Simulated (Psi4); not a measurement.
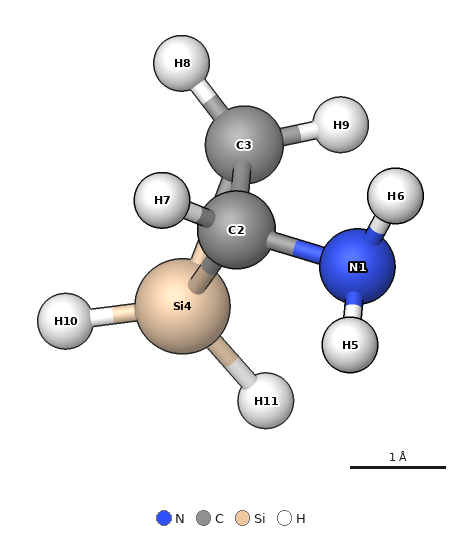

Figure 1. The structure (ball-and-stick view, seen at a tilt; atoms are numbered from 1 in the order of the input). Bond lengths as drawn: C–C 1.54 Å, C–H 1.08 to 1.09 Å, C–N 1.44 Å, C–Si 1.85 to 1.86 Å, H–N 1.01 Å and H–Si 1.26 to 1.48 Å.

# Run report: C$_{2}$H$_{7}$NSi, single-point calculation

- system: C$_{2}$H$_{7}$NSi, SMILES NC1C[SiH2]1
- method: CAM-B3LYP/def2-SVP, RKS (Psi4 1.11)

### Input file (c2h7nsi.inp)
```
memory 1.6 GB

molecule m {
  N     -1.120669     0.828500    -0.362255
  C      0.264631     0.589800    -0.063155
  C      0.512631    -0.517300     0.977145
  Si     1.061531    -0.953500    -0.733155
  H     -1.233869     1.290700    -1.254055
  H     -1.557469     1.403900     0.349445
  H      0.917931     1.456600     0.070545
  H      1.241631    -0.309300     1.753245
  H     -0.391369    -0.994600     1.342545
  H      2.288700    -0.939900    -1.005500
  H      0.246831    -1.887700    -1.534855
  units angstrom
  symmetry c1
}

set basis def2-SVP

energy('cam-b3lyp')
```

Hardware: 1 thread of Intel Xeon @ 2.50GHz (Skylake/Cascade Lake), 96 GiB of memory available, shared host.

Launch command:
```bash
psi4 c2h7nsi.inp c2h7nsi.out -n 1
```

### The program's output
```
Psi4 1.11 release

   => Loading Basis Set <=

    Name: DEF2-SVP
    Role: ORBITAL
    Keyword: BASIS

         ---------------------------------------------------------
                                   SCF
                              RKS Reference
                        1 Threads,   1525 MiB Core
         ---------------------------------------------------------

  ==> Geometry <==

    Molecular point group: c1
    Full point group: C1

    Geometry (in Angstrom), charge = 0, multiplicity = 1:

       Center              X                  Y                   Z               Mass
    ------------   -----------------  -----------------  -----------------  -----------------
         N           -1.461012734457     1.022717047105    -0.158283162204    14.003074004430
         C           -0.075712734457     0.784017047105     0.140816837796    12.000000000000
         C            0.172287265543    -0.323082952895     1.181116837796    12.000000000000
         SI           0.721187265543    -0.759282952895    -0.529183162204    27.976926534650
         H           -1.574212734457     1.484917047105    -1.050083162204     1.007825032230
         H           -1.897812734457     1.598117047105     0.553416837796     1.007825032230
         H            0.577587265543     1.650817047105     0.274516837796     1.007825032230
         H            0.901287265543    -0.115082952895     1.957216837796     1.007825032230
         H           -0.731712734457    -0.800382952895     1.546516837796     1.007825032230
         H            1.948356265543    -0.745682952895    -0.801528162204     1.007825032230
         H           -0.093512734457    -1.693482952895    -1.330883162204     1.007825032230

  Running in c1 symmetry.

  Rotational constants: A =      0.37445  B =      0.15517  C =      0.12749 [cm^-1]
  Rotational constants: A =  11225.60887  B =   4651.94385  C =   3822.03793 [MHz]
  Nuclear repulsion =  166.913387771729674

  Charge       = 0
  Multiplicity = 1
  Electrons    = 40
  Nalpha       = 20
  Nbeta        = 20

  ==> Algorithm <==

  SCF Algorithm Type is DF.
  DIIS enabled.
  MOM disabled.
  Fractional occupation disabled.
  Guess Type is SAD.
  Energy threshold   = 1.00e-06
  Density threshold  = 1.00e-06
  Integral threshold = 1.00e-12

  ==> Primary Basis <==

  Basis Set: DEF2-SVP
    Blend: DEF2-SVP
    Number of shells: 47
    Number of basis functions: 95
    Number of Cartesian functions: 99
    Spherical Harmonics?: true
    Max angular momentum: 2

  ==> DFT Potential <==

   => LibXC <=

    Version 7.1.2

   => Composite Functional: CAM-B3LYP <=

    CAM-B3LYP Hyb-GGA Exchange-Correlation Functional

    Deriv               =              1
    GGA                 =           TRUE
    Meta                =          FALSE

    Exchange Hybrid     =           TRUE
    MP2 Hybrid          =          FALSE

   => Exchange Functionals <=

    0.3500         Becke 88 [omega = 0.3300]
    0.4600   Short-range recipe for B88 functional - erf [omega = 0.3300]

   => Exact (HF) Exchange <=

    0.4600            HF,LR [omega = 0.3300]
    0.1900               HF

   => Correlation Functionals <=

    0.1900   Vosko, Wilk & Nusair (VWN5)
    0.8100   Lee, Yang & Parr

   => LibXC Density Thresholds  <==

    XC_HYB_GGA_XC_CAM_B3LYP:  1.00E-14

   => Molecular Quadrature <=

    Radial Scheme          =       TREUTLER
    Pruning Scheme         =           NONE
    Nuclear Scheme         =       TREUTLER

    Blocking Scheme        =         OCTREE
    BS radius alpha        =              1
    Pruning alpha          =              1
    Radial Points          =             75
    Spherical Points       =            302
    Total Points           =         235931
    Total Blocks           =           1819
    Max Points             =            256
    Max Functions          =             94
    Weights Tolerance      =       1.00E-15

   => Loading Basis Set <=

    Name: (DEF2-SVP AUX)
    Role: JKFIT
    Keyword: DF_BASIS_SCF

  ==> Integral Setup <==

  DFHelper Memory: AOs need 0.100 GiB; user supplied 0.582 GiB.
  SCF_SUBTYPE=INCORE selected. In-core MEM_DF algorithm will be used.
  Using in-core AOs.

  ==> MemDFJK: Density-Fitted J/K Matrices <==

    J tasked:                   Yes
    K tasked:                   Yes
    wK tasked:                  Yes
    Omega:                3.300E-01
    Memory [MiB]:               595
    Algorithm:                 Core
    Schwarz Cutoff:           1E-12
    Mask sparsity (%):       0.4654
    Fitting Condition:        1E-10

   => Auxiliary Basis Set <=

  Basis Set: (DEF2-SVP AUX)
    Blend: DEF2-UNIVERSAL-JKFIT
    Number of shells: 155
    Number of basis functions: 481
    Number of Cartesian functions: 566
    Spherical Harmonics?: true
    Max angular momentum: 4

  Cached 100.0% of DFT collocation blocks in 0.536 [GiB].

  Minimum eigenvalue in the overlap matrix is 2.7891880423E-03.
  Reciprocal condition number of the overlap matrix is 4.5800091582E-04.
    Using symmetric orthogonalization.

  ==> Pre-Iterations <==

  SCF Guess: Superposition of Atomic Densities via on-the-fly atomic UHF (no occupation information).

   -------------------------
    Irrep   Nso     Nmo
   -------------------------
     A         95      95
   -------------------------
    Total      95      95
   -------------------------

  ==> Iterations <==

                           Total Energy        Delta E     RMS |[F,P]|

   @DF-RKS iter SAD:  -424.05013942328821   -4.24050e+02   0.00000e+00
   @DF-RKS iter   1:  -424.03041649289980    1.97229e-02   7.89209e-03 ADIIS/DIIS
   @DF-RKS iter   2:  -423.97010114693603    6.03153e-02   8.68582e-03 ADIIS/DIIS
   @DF-RKS iter   3:  -424.32293274590376   -3.52832e-01   4.69211e-04 ADIIS/DIIS
   @DF-RKS iter   4:  -424.32391929906390   -9.86553e-04   2.42102e-04 ADIIS/DIIS
   @DF-RKS iter   5:  -424.32418137551161   -2.62076e-04   6.21019e-05 DIIS
   @DF-RKS iter   6:  -424.32419863615456   -1.72606e-05   1.27032e-05 DIIS
   @DF-RKS iter   7:  -424.32419954221774   -9.06063e-07   2.39179e-06 DIIS
   @DF-RKS iter   8:  -424.32419957504692   -3.28292e-08   1.21399e-06 DIIS
   @DF-RKS iter   9:  -424.32419958209078   -7.04387e-09   2.70704e-07 DIIS
  Energy and wave function converged.

  ==> Post-Iterations <==

   Electrons on quadrature grid:
      Ntotal   =   39.9999861240 ; deviation = -1.388e-05

    Orbital Energies [Eh]
    ---------------------

    Doubly Occupied:

       1A    -66.155082     2A    -14.375473     3A    -10.271331
       4A    -10.240225     5A     -5.336370     6A     -3.698669
       7A     -3.697568     8A     -3.696767     9A     -0.951561
      10A     -0.819913    11A     -0.640467    12A     -0.597639
      13A     -0.547343    14A     -0.539689    15A     -0.491349
      16A     -0.443920    17A     -0.415328    18A     -0.351905
      19A     -0.321274    20A     -0.274392

    Virtual:

      21A      0.071431    22A      0.099708    23A      0.111902
      24A      0.142281    25A      0.161880    26A      0.171356
      27A      0.179707    28A      0.187617    29A      0.223361
      30A      0.238856    31A      0.276633    32A      0.332379
      33A      0.368391    34A      0.437904    35A      0.464449
      36A      0.498985    37A      0.516538    38A      0.565198
      39A      0.568575    40A      0.587318    41A      0.618006
      42A      0.670915    43A      0.674862    44A      0.689870
      45A      0.696869    46A      0.738061    47A      0.745462
      48A      0.749969    49A      0.791929    50A      0.807455
      51A      0.820854    52A      0.891903    53A      0.915455
      54A      0.974926    55A      0.987492    56A      1.010064
      57A      1.089101    58A      1.159230    59A      1.175300
      60A      1.337192    61A      1.423848    62A      1.616385
      63A      1.638917    64A      1.651633    65A      1.660030
      66A      1.712197    67A      1.723814    68A      1.775118
      69A      1.817210    70A      1.829798    71A      1.856389
      72A      1.889056    73A      1.911253    74A      1.938126
      75A      2.022106    76A      2.034333    77A      2.103864
      78A      2.129146    79A      2.181895    80A      2.221824
      81A      2.235238    82A      2.328806    83A      2.417219
      84A      2.420579    85A      2.505714    86A      2.538602
      87A      2.640549    88A      2.776273    89A      2.889097
      90A      2.919616    91A      2.978057    92A      3.058528
      93A      3.150893    94A      3.282656    95A      3.462172

    Final Occupation by Irrep:
              A
    DOCC [    20 ]
    NA   [    20 ]
    NB   [    20 ]

  @DF-RKS Final Energy:  -424.32419958209078

   => Energetics <=

    Nuclear Repulsion Energy =            166.9133877717296741
    One-Electron Energy =                -913.7741787888974159
    Two-Electron Energy =                 353.1073118757266798
    DFT Exchange-Correlation Energy =     -30.5707204406497546
    Empirical Dispersion Energy =           0.0000000000000000
    VV10 Nonlocal Energy =                  0.0000000000000000
    Total Energy =                       -424.3241995820907846

Computation Completed

Properties will be evaluated at   0.000000,   0.000000,   0.000000 [a0]

Properties computed using the SCF density matrix

 Multipole Moments:

 ------------------------------------------------------------------------------------
     Multipole            Electronic (a.u.)      Nuclear  (a.u.)        Total (a.u.)
 ------------------------------------------------------------------------------------

 L = 1.  Multiply by 2.5417464519 to convert [e a0] to [Debye]
 Dipole X            :          0.9418272           -0.7956510            0.1461762
 Dipole Y            :         -0.8011925            1.2734522            0.4722597
 Dipole Z            :         -1.1181543            1.0662374           -0.0519170
 Magnitude           :                                                    0.4970836

 ------------------------------------------------------------------------------------

	total time  =         10 seconds =       0.17 minutes

    Psi4 run time: 0:00:10.14
```

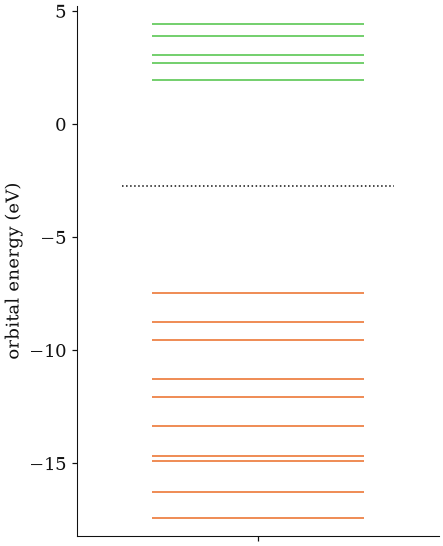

Figure 2. Orbital energies near the frontier; the dotted line parts filled from empty levels, and levels within 0.02 eV of each other stand side by side. Highest filled −7.47 eV, lowest empty 1.94 eV, 9.41 eV apart.

### Key numbers

- outcome: converged
- total energy: −424.324200 hartree
- basis functions: 95
- HOMO: −7.47 eV
- LUMO: 1.94 eV
- dipole moment: 1.26 D
- wall time: 12 s
- peak memory: 0.87 GiB
